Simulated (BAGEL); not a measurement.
**GeSiH3ClO (SMILES Cl[SiH]1[O][GeH2]1), step by step**

Aim: the energy (HF/def2-SVP), then the energy (NEVPT2(2,2)/def2-SVP) of GeSiH3ClO. 

Program for the calculation: BAGEL 1.2.2.

2 further runs of the same task are left out: 2 set aside as unsound or not needed.

## 1. The molecule

The species is GeSiH3ClO (7 atoms), meant as a singlet with charge 0. SMILES: `Cl[SiH]1[O][GeH2]1`. The Ge4–H7 distance was set to 2.071 Å, away from the relaxed value.

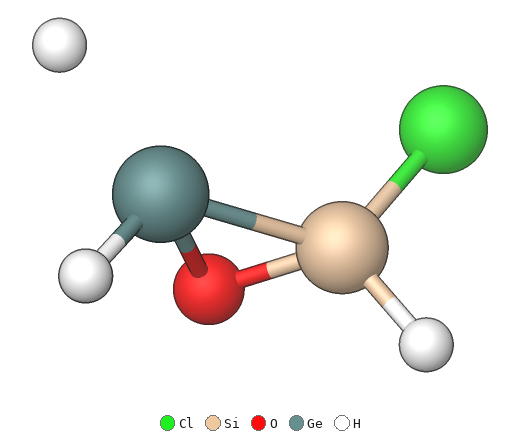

Viewed from a chosen angle; chlorine green, silicon light orange, oxygen red, germanium teal, hydrogen white.

## 2. The energy at HF/def2-SVP (density fitting with svp-jkfit) (run 1)

The input, input.json:

```json
{ "bagel" : [

{
  "title" : "molecule",
  "basis" : "svp",
  "df_basis" : "svp-jkfit",
  "angstrom" : true,
  "geometry" : [
    { "atom" : "Cl", "xyz" : [       0.480228,      -2.684006,       0.474879 ] },
    { "atom" : "Si", "xyz" : [      -0.735772,      -1.233406,      -0.282621 ] },
    { "atom" : "O", "xyz" : [      -0.066672,      -0.182006,      -1.338221 ] },
    { "atom" : "Ge", "xyz" : [      -0.421672,       0.957694,       0.146079 ] },
    { "atom" : "H", "xyz" : [      -2.004472,      -1.887106,      -0.665221 ] },
    { "atom" : "H", "xyz" : [      -1.366672,       2.078894,      -0.309021 ] },
    { "atom" : "H", "xyz" : [       1.377500,       1.710600,       0.843500 ] }
  ]
},

{
  "title" : "hf"
},

{
  "title" : "print",
  "file" : "orbitals.molden",
  "orbitals" : true
}

]}
```

Started as:

```
$ BAGEL_NUM_THREADS=1 BAGEL input.json > input.out
```

The program printed:

```text
* using 1 threads per process

  ===============================================================
  ===============================================================

  *** Geometry ***

  { "atom" : "Cl", "xyz" : [      0.907499,     -5.072036,      0.897391 ] },
  { "atom" : "Si", "xyz" : [     -1.390408,     -2.330800,     -0.534076 ] },
  { "atom" : "O", "xyz" : [     -0.125992,     -0.343941,     -2.528871 ] },
  { "atom" : "Ge", "xyz" : [     -0.796845,      1.809779,      0.276049 ] },
  { "atom" : "H", "xyz" : [     -3.787903,     -3.566114,     -1.257086 ] },
  { "atom" : "H", "xyz" : [     -2.582636,      3.928540,     -0.583965 ] },
  { "atom" : "H", "xyz" : [      2.603098,      3.232566,      1.593984 ] },

  Number of auxiliary basis functions:      653

  Since a DF basis is specified, we compute 2- and 3-index integrals:
    o Being stored without compression. Storage requirement is 0.049 GB

  Number of basis functions:       97
  Number of electrons      :       74

    * METHOD: MOLECULE                             0.46

  *** RHF ***

  === Nuclear Repulsion ===
   418.8377818426

      * DIIS with orbital gradients will be used.

  === RHF iteration (svp) ===
      0      -2899.60668150          0.01691993           0.23
      1      -2899.66632717          0.01648601           0.17
      2      -2899.83725066          0.00120561           0.16
      3      -2899.83934719          0.00044370           0.16
      4      -2899.83959274          0.00010126           0.16
      5      -2899.83961855          0.00003598           0.16
      6      -2899.83962202          0.00001797           0.20
      7      -2899.83962266          0.00000840           0.20
      8      -2899.83962276          0.00000364           0.16
      9      -2899.83962277          0.00000090           0.16
     10      -2899.83962278          0.00000038           0.16
     11      -2899.83962278          0.00000016           0.16
     12      -2899.83962278          0.00000007           0.16
     13      -2899.83962278          0.00000003           0.16
     14      -2899.83962278          0.00000002           0.16
     15      -2899.83962278          0.00000001           0.18
    * SCF iteration converged.

    * Permanent dipole moment:
           (    0.945567,    -0.240211,    -0.539944) a.u.

    * METHOD: HF                                   3.10

    * METHOD: PRINT                                0.04

  ===============================================================
```

Wall time 4.2 s (1 thread of AMD EPYC 7R43 (Zen 3), shared host); peak memory 0.2 GiB.

## 3. The energy at NEVPT2(2,2)/def2-SVP (density fitting with svp-jkfit) (run 2)

The input, input.json:

```json
{ "bagel": [

{
  "title": "molecule",
  "basis": "svp",
  "df_basis": "svp-jkfit",
  "angstrom": true,
  "geometry": [
    { "atom": "Cl", "xyz": [       0.480228,      -2.684006,       0.474879 ] },
    { "atom": "Si", "xyz": [      -0.735772,      -1.233406,      -0.282621 ] },
    { "atom": "O", "xyz": [      -0.066672,      -0.182006,      -1.338221 ] },
    { "atom": "Ge", "xyz": [      -0.421672,       0.957694,       0.146079 ] },
    { "atom": "H", "xyz": [      -2.004472,      -1.887106,      -0.665221 ] },
    { "atom": "H", "xyz": [      -1.366672,       2.078894,      -0.309021 ] },
    { "atom": "H", "xyz": [       1.377500,       1.710600,       0.843500 ] }
  ]
},

{
  "title": "hf"
},

{
  "title": "casscf",
  "nstate": 1,
  "nact": 2,
  "nclosed": 36,
  "active": [36, 38],
  "maxiter": 200,
  "natocc": true
},

{
  "title": "nevpt2",
  "nstate": 1,
  "nact": 2,
  "nclosed": 36,
  "active": [36, 38],
  "maxiter": 200,
  "natocc": true,
  "ncore": 20
},

{
  "title": "print",
  "file": "orbitals.molden",
  "orbitals": true
}

]}
```

Started as:

```
$ BAGEL_NUM_THREADS=1 BAGEL input.json > input.out
```

The program printed:

```text
* using 1 threads per process

  ===============================================================
  ===============================================================

  *** Geometry ***

  { "atom" : "Cl", "xyz" : [      0.907499,     -5.072036,      0.897391 ] },
  { "atom" : "Si", "xyz" : [     -1.390408,     -2.330800,     -0.534076 ] },
  { "atom" : "O", "xyz" : [     -0.125992,     -0.343941,     -2.528871 ] },
  { "atom" : "Ge", "xyz" : [     -0.796845,      1.809779,      0.276049 ] },
  { "atom" : "H", "xyz" : [     -3.787903,     -3.566114,     -1.257086 ] },
  { "atom" : "H", "xyz" : [     -2.582636,      3.928540,     -0.583965 ] },
  { "atom" : "H", "xyz" : [      2.603098,      3.232566,      1.593984 ] },

  Number of auxiliary basis functions:      653

  Since a DF basis is specified, we compute 2- and 3-index integrals:
    o Being stored without compression. Storage requirement is 0.049 GB

  Number of basis functions:       97
  Number of electrons      :       74

    * METHOD: MOLECULE                             0.46

  *** RHF ***

  === Nuclear Repulsion ===
   418.8377818426

      * DIIS with orbital gradients will be used.

  === RHF iteration (svp) ===
      0      -2899.60668150          0.01691993           0.20
      1      -2899.66632717          0.01648601           0.16
      2      -2899.83725066          0.00120561           0.16
      3      -2899.83934719          0.00044370           0.16
      4      -2899.83959274          0.00010126           0.16
      5      -2899.83961855          0.00003598           0.16
      6      -2899.83962202          0.00001797           0.16
      7      -2899.83962266          0.00000840           0.18
      8      -2899.83962276          0.00000364           0.16
      9      -2899.83962277          0.00000090           0.16
     10      -2899.83962278          0.00000038           0.17
     11      -2899.83962278          0.00000016           0.16
     12      -2899.83962278          0.00000007           0.16
     13      -2899.83962278          0.00000003           0.17
     14      -2899.83962278          0.00000002           0.16
     15      -2899.83962278          0.00000001           0.18
    * SCF iteration converged.

    * Permanent dipole moment:
           (    0.945567,    -0.240211,    -0.539944) a.u.

    * METHOD: HF                                   3.01

  ---------------------------
      CASSCF calculation
  ---------------------------

    ==== Active orbitals : =====
         Orbital 36
         Orbital 38
    ============================

    * nstate   :      1
    * nclosed  :     36
    * nact     :      2
    * nvirt    :     59
  === CASSCF iteration (svp) ===

    * Using the second-order algorithm

      0  0     -2899.84231757     4.17e-04      0.03

      1  0     -2899.86437270     1.25e-03      0.80

      2  0     -2899.86653681     2.57e-04      0.83

      3  0     -2899.86661780     7.90e-05      0.83

      4  0     -2899.86662270     2.23e-05      0.83

      5  0     -2899.86662304     6.08e-06      0.83

      6  0     -2899.86662307     1.63e-06      0.79

      7  0     -2899.86662307     4.36e-07      0.83

      8  0     -2899.86662307     1.16e-07      0.75

      9  0     -2899.86662307     3.10e-08      0.76

     10  0     -2899.86662307     8.27e-09      0.73

    * Second-order optimization converged. *

     guess   0:   closed 1.                   open ..

  === FCI iteration ===

      0  0     -2899.83865796     6.81e-02      0.00
      1  0     -2899.86661339     1.06e-03      0.00
      2  0 *   -2899.86662307     5.61e-16      0.00

     * ci vector, state   0, <S^2> = 0.0000
       2.     0.9795449361
       .2    -0.2012255406

    * METHOD: CASSCF                               8.40

    * freezing 20 orbitals

  === DF-NEVPT2 calculation ===

    * 3-index integral transformation done
    * assembly done

      NEVPT2 correlation energy:   -0.6208131655      0.24

          (+0)     -0.5831806497
          (+0)'    -0.0049504817
          (+1)     -0.0104358794
          (+1)'    -0.0000000000
          (+2)     -0.0003430652
          (-1)     -0.0166144331
          (-1)'     0.0000000000
          (-2)     -0.0052886565

      NEVPT2 total energy:       -2900.4874362334

    * METHOD: NEVPT2                               0.53

    * METHOD: PRINT                                0.04

  ===============================================================
```

Run time: 13 s. Hardware: 1 thread of AMD EPYC 7R43 (Zen 3), shared host; peak memory 0.21 GiB.

## 4. Summary of results

| quantity | value |
| --- | --- |
| run 1, HF/def2-SVP: total energy | -2899.83962 Eh |
| run 1, HF/def2-SVP: dipole moment | 2.83 D |
| run 1, HF/def2-SVP: HOMO energy | -9.82 eV |
| run 1, HF/def2-SVP: LUMO energy | 1.25 eV |
| run 1, HF/def2-SVP: HOMO–LUMO gap | 11.07 eV |
| run 2, NEVPT2(2,2)/def2-SVP: total energy | -2900.48744 Eh |
